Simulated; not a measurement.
## CCl₂GaN (charge +1): geometry relaxation

CCl₂GaN, charge +1, multiplicity 2, computed with PBE0/def2-SVP, UKS.

The geometry comes from this level: PBE0-D4/def2-TZVP. Figures and captions count atoms from 1; the log counts them from 0 in places.

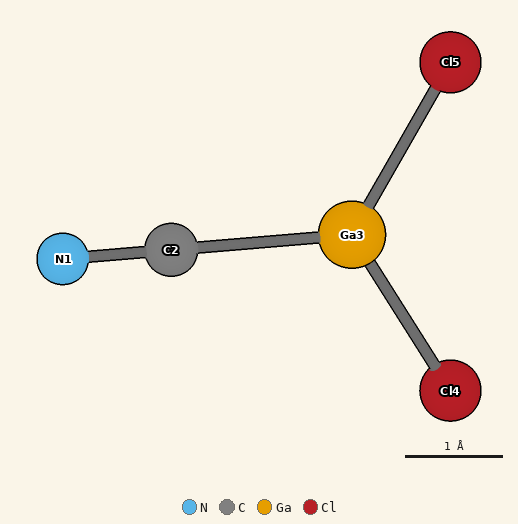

*The input geometry (ball-and-stick view, seen at a tilt; atoms are numbered from 1 in the order of the input). Sticks mark near contacts.*

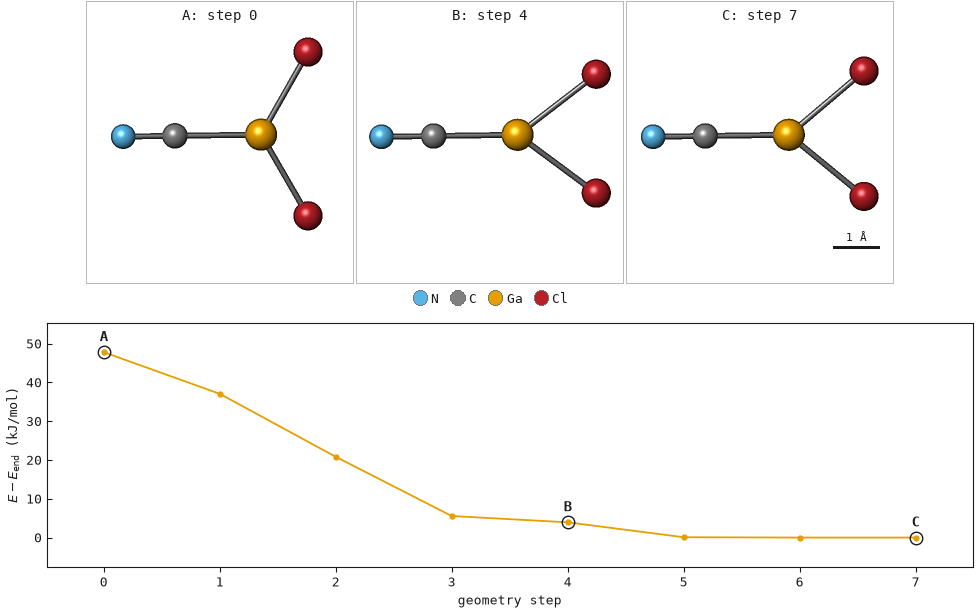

*Frames of the relaxation (ball-and-stick view, seen at a tilt) above the curves, on which the letters mark them (the first geometry is step 0 here and step 1 in the log).*

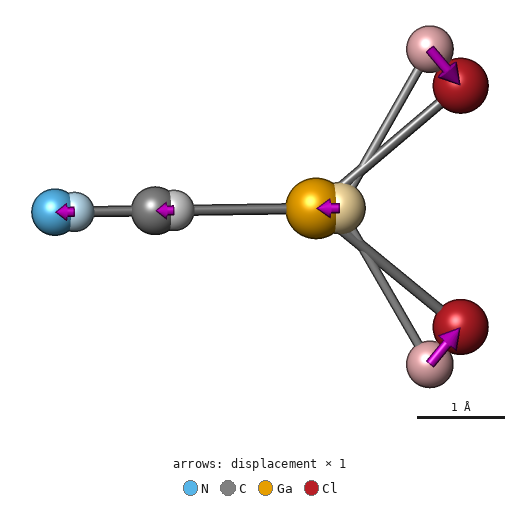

*Start (faint) and end (solid) with the displacements as pink arrows, at true length (ball-and-stick view, seen at a tilt). The two geometries are laid on each other by the best rigid fit.*

The energy falls by 47.8 kJ/mol in 7 geometry steps. Largest force component: 2 eV/Å at the start, 0.0005 eV/Å at the end. The largest moves after the best rigid fit, 0.56 Å, are those of Cl4 and Cl5. By element the largest moves are Cl 0.56 Å, Ga 0.27 Å, N 0.22 Å, C 0.22 Å. Among the contacts that change: Ga3–Cl4 2.106 → 2.182 Å, C2–Ga3 1.918 → 1.861 Å, N1–C2 1.152 → 1.161 Å. Among the angles that change: Cl4–Ga3–Cl5 120.5° → 79.7°, C2–Ga3–Cl4 119.8° → 140.1°. (Atoms are counted from 1 in the order of the input.)

The input that produced these results follows, with the program's output.

### Input
```yaml
crystal:
  periodic: [false, false, false]
  atoms:
    - {symbol: N, position_ang: [0.909600, -1.318100, 1.914000]}
    - {symbol: C, position_ang: [0.493500, -0.715000, 1.025200]}
    - {symbol: Ga, position_ang: [-0.199400, 0.288700, -0.455700]}
    - {symbol: Cl, position_ang: [-1.735500, -0.526200, -1.643200]}
    - {symbol: Cl, position_ang: [0.581700, 2.197000, -0.881800]}
basis:
  gaussian:
    orbitals: def2-SVP
total_charge: 1
magnetization:
  spin_polarized: true
  initial_magnetization: 1
hamiltonian:
  xc: {name: PBE0}
relax: {}
```

Run as:
```bash
dft run job.yaml --threads 1 --pin off --max-ram 3480MiB --events-out events.jsonl --progress --plain --runs-dir runs
```

### Output
```
The last accepted step is kept in runs//last_step.txt (removed where the run ends without a failure and the disk answers)
Functional definition: PBE0
  name "PBE0"
  parameter a = 0.25
  parameter kappa = 0.804
  parameter beta = 0.06672455060314922
  exchange = (1 - a)*pbe_x(kappa = kappa, mu = beta*pi^2/3) + a*exact_x
  correlation = pbe_c(beta = beta)
996 factors; integrals over basis functions are off by at most 2.1e-4 eV
mean field evaluation 1: about -79899.6460 eV, gradient 3.6e1 eV
mean field evaluation 2: about -79813.3726 eV, gradient 1.1e2 eV
mean field evaluation 4: about -79905.7948 eV, gradient 1.1e1 eV
mean field evaluation 8: about -79906.2632 eV, gradient 9.0e-1 eV
mean field evaluation 16: about -79906.3093 eV, gradient 7.9e-3 eV
mean field evaluation 32: about -79906.3093 eV, gradient 3.4e-5 eV
mean field evaluation 64: about -79906.1015 eV, gradient 3.1e0 eV
mean field -79906.30931344 eV, -2936.5027048273 hartree, gradient 9.9e-6 eV, S^2 0.756000; 9 other end points of the search recorded, 0 dependent functions left out
the calculation of the forces begins
reference -79906.30933765 eV, -2936.5027057168 hartree; 39, 38 occupied and 57, 58 virtual orbitals, 996 factors
relax step   1: F+E_penalty+E_count = -79906.30931344 eV  Δ(F+E_penalty+E_count) = +0.000e0 eV  max|allowed force component| = 1.997e0 eV/Å  Δτ_max = 0.0000 Å  (304 SCF iters, accepted)
these checks for a lower state are left out or cut short: starts, cluster_reference, orbital_swaps, neighbouring_geometries, increment
996 factors; integrals over basis functions are off by at most 2.2e-4 eV
mean field evaluation 96: about -79906.1303 eV, gradient 1.4e-1 eV
mean field -79906.42065109 eV, -2936.5067964104 hartree, gradient 6.9e-6 eV, S^2 0.755982; 2 other end points of the search recorded, 0 dependent functions left out
the calculation of the forces begins
reference -79906.42067545 eV, -2936.5067973057 hartree; 39, 38 occupied and 57, 58 virtual orbitals, 996 factors
relax step   2: F+E_penalty+E_count = -79906.42065109 eV  Δ(F+E_penalty+E_count) = -1.113e-1 eV  max|allowed force component| = 7.061e-1 eV/Å  Δτ_max = 0.0837 Å  (225 SCF iters, accepted)
these checks for a lower state are left out or cut short: starts, cluster_reference, orbital_swaps, neighbouring_geometries, increment
998 factors; integrals over basis functions are off by at most 2.3e-4 eV
mean field -79906.58889052 eV, -2936.5129790954 hartree, gradient 1.6e-5 eV, S^2 0.756386; 0 other end points of the search recorded, 0 dependent functions left out
the calculation of the forces begins
reference -79906.58891458 eV, -2936.5129799796 hartree; 39, 38 occupied and 57, 58 virtual orbitals, 998 factors
relax step   3: F+E_penalty+E_count = -79906.58889052 eV  Δ(F+E_penalty+E_count) = -1.682e-1 eV  max|allowed force component| = 1.385e0 eV/Å  Δτ_max = 0.1908 Å  (60 SCF iters, accepted)
these checks for a lower state are left out or cut short: starts, cluster_reference, orbital_swaps, neighbouring_geometries, increment
998 factors; integrals over basis functions are off by at most 2.3e-4 eV
mean field evaluation 128: about -79906.5089 eV, gradient 7.7e0 eV
mean field -79906.74725470 eV, -2936.5187988716 hartree, gradient 1.7e-5 eV, S^2 0.755309; 0 other end points of the search recorded, 0 dependent functions left out
the calculation of the forces begins
reference -79906.74727839 eV, -2936.5187997422 hartree; 39, 38 occupied and 57, 58 virtual orbitals, 998 factors
relax step   4: F+E_penalty+E_count = -79906.74725470 eV  Δ(F+E_penalty+E_count) = -1.584e-1 eV  max|allowed force component| = 6.532e-1 eV/Å  Δτ_max = 0.1957 Å  (46 SCF iters, accepted)
these checks for a lower state are left out or cut short: starts, cluster_reference, orbital_swaps, neighbouring_geometries, increment
998 factors; integrals over basis functions are off by at most 2.4e-4 eV
mean field -79906.76409329 eV, -2936.5194176783 hartree, gradient 2.8e-5 eV, S^2 0.753974; 0 other end points of the search recorded, 0 dependent functions left out
the calculation of the forces begins
reference -79906.76411693 eV, -2936.5194185472 hartree; 39, 38 occupied and 57, 58 virtual orbitals, 998 factors
relax step   5: F+E_penalty+E_count = -79906.76409329 eV  Δ(F+E_penalty+E_count) = -1.684e-2 eV  max|allowed force component| = 3.977e-1 eV/Å  Δτ_max = 0.1938 Å  (41 SCF iters, accepted)
these checks for a lower state are left out or cut short: starts, cluster_reference, orbital_swaps, neighbouring_geometries, increment
998 factors; integrals over basis functions are off by at most 2.4e-4 eV
mean field -79906.80399591 eV, -2936.5208840728 hartree, gradient 2.2e-5 eV, S^2 0.754355; 0 other end points of the search recorded, 0 dependent functions left out
the calculation of the forces begins
reference -79906.80401953 eV, -2936.5208849406 hartree; 39, 38 occupied and 57, 58 virtual orbitals, 998 factors
relax step   6: F+E_penalty+E_count = -79906.80399591 eV  Δ(F+E_penalty+E_count) = -3.990e-2 eV  max|allowed force component| = 8.632e-2 eV/Å  Δτ_max = 0.0751 Å  (40 SCF iters, accepted)
these checks for a lower state are left out or cut short: starts, cluster_reference, orbital_swaps, neighbouring_geometries, increment
998 factors; integrals over basis functions are off by at most 2.4e-4 eV
mean field -79906.80485711 eV, -2936.5209157211 hartree, gradient 2.3e-5 eV, S^2 0.754410; 0 other end points of the search recorded, 0 dependent functions left out
the calculation of the forces begins
reference -79906.80488071 eV, -2936.5209165883 hartree; 39, 38 occupied and 57, 58 virtual orbitals, 998 factors
relax step   7: F+E_penalty+E_count = -79906.80485711 eV  Δ(F+E_penalty+E_count) = -8.612e-4 eV  max|allowed force component| = 2.006e-2 eV/Å  Δτ_max = 0.0124 Å  (37 SCF iters, accepted)
these checks for a lower state are left out or cut short: starts, cluster_reference, orbital_swaps, neighbouring_geometries, increment
998 factors; integrals over basis functions are off by at most 2.4e-4 eV
mean field evaluation 160: about -79906.8049 eV, gradient 2.8e-5 eV
mean field -79906.80486240 eV, -2936.5209159155 hartree, gradient 2.8e-5 eV, S^2 0.754415; 0 other end points of the search recorded, 0 dependent functions left out
the calculation of the forces begins
reference -79906.80488600 eV, -2936.5209167827 hartree; 39, 38 occupied and 57, 58 virtual orbitals, 998 factors
relax step   8: F+E_penalty+E_count = -79906.80486240 eV  Δ(F+E_penalty+E_count) = -5.291e-6 eV  max|allowed force component| = 4.962e-4 eV/Å  Δτ_max = 0.0007 Å  (29 SCF iters, accepted)
998 factors; integrals over basis functions are off by at most 2.4e-4 eV
mean field -79906.80486240 eV, -2936.5209159155 hartree, gradient 2.8e-5 eV, S^2 0.754415; 3 other end points of the search recorded, 0 dependent functions left out
the calculation of the forces begins
reference -79906.80488600 eV, -2936.5209167827 hartree; 39, 38 occupied and 57, 58 virtual orbitals, 998 factors
Total energy: -79906.80488600 eV, -2936.5209167827 hartree
Atom 0 at     0.990670    -1.435411     2.087362 Å, force     0.000199    -0.000200     0.000496 eV/Å
Atom 1 at     0.571412    -0.827967     1.191539 Å, force    -0.000049    -0.000090    -0.000164 eV/Å
Atom 2 at    -0.100828     0.145803    -0.245017 Å, force    -0.000128     0.000285    -0.000350 eV/Å
Atom 3 at    -1.592426    -0.020083    -1.829099 Å, force    -0.000095    -0.000093    -0.000020 eV/Å
Atom 4 at     0.181072     2.064057    -1.246286 Å, force     0.000073     0.000099     0.000038 eV/Å
Dipole moment:    -0.172368     0.249699    -0.368280 e Å
```

### Trajectory as extended XYZ (Å, eV, eV/Å), 8 frames, from step=1 to step=8
```
5
Properties=species:S:1:pos:R:3:forces:R:3 step=1 energy=-79906.30931
N     0.9096   -1.3181    1.9140    0.8454  -1.2252   1.8063
C     0.4935   -0.7150    1.0252   -0.9347   1.3543  -1.9973
Ga   -0.1994    0.2887   -0.4557    0.4857  -0.7053   1.0397
Cl   -1.7355   -0.5262   -1.6432   -0.5176  -0.0877  -0.5290
Cl    0.5817    2.1970   -0.8818    0.1213   0.6640  -0.3197
5
Properties=species:S:1:pos:R:3:forces:R:3 step=2 energy=-79906.42065
N     0.9319   -1.3505    1.9618   -0.2328   0.3376  -0.4970
C     0.5086   -0.7369    1.0575    0.1031  -0.1498   0.2196
Ga   -0.1810    0.2620   -0.4163    0.3303  -0.4784   0.7061
Cl   -1.7432   -0.4620   -1.6962   -0.0802   0.1688  -0.2078
Cl    0.5335    2.2138   -0.9482   -0.1203   0.1218  -0.2210
5
Properties=species:S:1:pos:R:3:forces:R:3 step=3 energy=-79906.58889
N     0.9628   -1.3953    2.0278   -0.6484   0.9399  -1.3850
C     0.5380   -0.7796    1.1203    0.5707  -0.8273   1.2187
Ga   -0.1405    0.2035   -0.3300    0.0759  -0.1096   0.1622
Cl   -1.7110   -0.2920   -1.7767    0.3432   0.4010   0.1144
Cl    0.4006    2.1898   -1.0830   -0.3414  -0.4040  -0.1103
5
Properties=species:S:1:pos:R:3:forces:R:3 step=4 energy=-79906.74725
N     0.9823   -1.4235    2.0696   -0.1915   0.2777  -0.4090
C     0.5615   -0.8136    1.1705    0.2989  -0.4333   0.6384
Ga   -0.1066    0.1543   -0.2574   -0.3056   0.4429  -0.6532
Cl   -1.6455   -0.1140   -1.8248    0.4883   0.3139   0.3397
Cl    0.2581    2.1232   -1.1994   -0.2901  -0.6012   0.0841
5
Properties=species:S:1:pos:R:3:forces:R:3 step=5 energy=-79906.76409
N     1.0042   -1.4552    2.1163   -0.0861   0.1249  -0.1839
C     0.5843   -0.8465    1.2190    0.0131  -0.0191   0.0276
Ga   -0.0907    0.1313   -0.2235   -0.0673   0.0974  -0.1437
Cl   -1.5649    0.0600   -1.8530   -0.1818  -0.3977   0.0672
Cl    0.1171    2.0368   -1.3004    0.3221   0.1945   0.2328
5
Properties=species:S:1:pos:R:3:forces:R:3 step=6 energy=-79906.80400
N     0.9930   -1.4389    2.0923   -0.0405   0.0588  -0.0863
C     0.5734   -0.8308    1.1959    0.0336  -0.0489   0.0716
Ga   -0.0990    0.1433   -0.2412   -0.0263   0.0380  -0.0559
Cl   -1.5892   -0.0083   -1.8335    0.0035  -0.0393   0.0310
Cl    0.1717    2.0611   -1.2549    0.0297  -0.0086   0.0397
5
Properties=species:S:1:pos:R:3:forces:R:3 step=7 energy=-79906.80486
N     0.9907   -1.4354    2.0874    0.0094  -0.0134   0.0201
C     0.5715   -0.8281    1.1917   -0.0093   0.0132  -0.0199
Ga   -0.1008    0.1457   -0.2448    0.0000   0.0001  -0.0001
Cl   -1.5921   -0.0194   -1.8292   -0.0024  -0.0028  -0.0008
Cl    0.1806    2.0637   -1.2466    0.0024   0.0030   0.0007
5
Properties=species:S:1:pos:R:3:forces:R:3 step=8 energy=-79906.80486
N     0.9907   -1.4354    2.0874    0.0002  -0.0002   0.0005
C     0.5714   -0.8280    1.1915    0.0000  -0.0001  -0.0002
Ga   -0.1008    0.1458   -0.2450   -0.0001   0.0003  -0.0003
Cl   -1.5924   -0.0201   -1.8291   -0.0001  -0.0001   0.0000
Cl    0.1811    2.0641   -1.2463    0.0001   0.0001   0.0000
```

### Key numbers

```tsv
quantity	value
outcome	converged
total energy	−2936.520917 hartree
basis functions	96
largest force	0.001 eV/Å
⟨S²⟩	0.754
SCF solution under orbital rotations	stable
hardware	1 thread of Arm Neoverse V2, 112 GiB of memory available, shared host
wall time	2.2 min
peak memory	0.39 GiB
```
